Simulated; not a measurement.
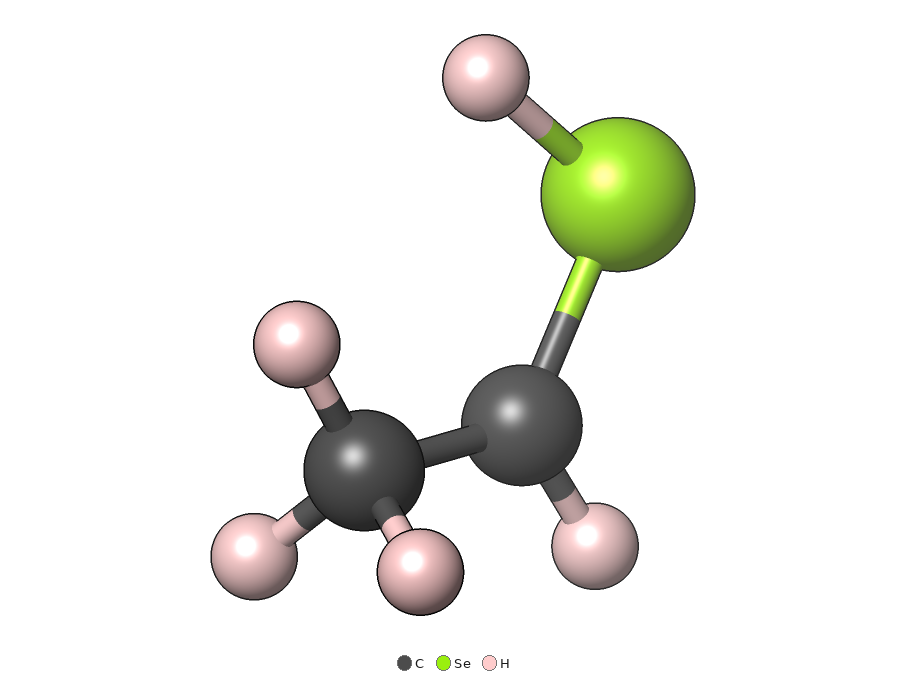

State: charge +1, singlet. The computed structure is the end point of a PBE0-D4/def2-TZVP optimisation. No frequency run is at hand to confirm it as a minimum. Level of theory: RKS PBE0-D4/def2-TZVPP.

Computed properties:

The species is C2H5Se(+).
- HOMO energy (Kohn–Sham orbital): −14.61 eV
- LUMO energy (Kohn–Sham orbital): −8.79 eV
- HOMO–LUMO gap: 5.82 eV
- dispersion correction: −9.2 kJ/mol

Cost: the PBE0-D4/def2-TZVPP run behind this (8 atoms in its input) took 4.7 s on 2 threads of Intel Xeon Platinum 8259CL. The host was shared with other jobs. The program was a development build.
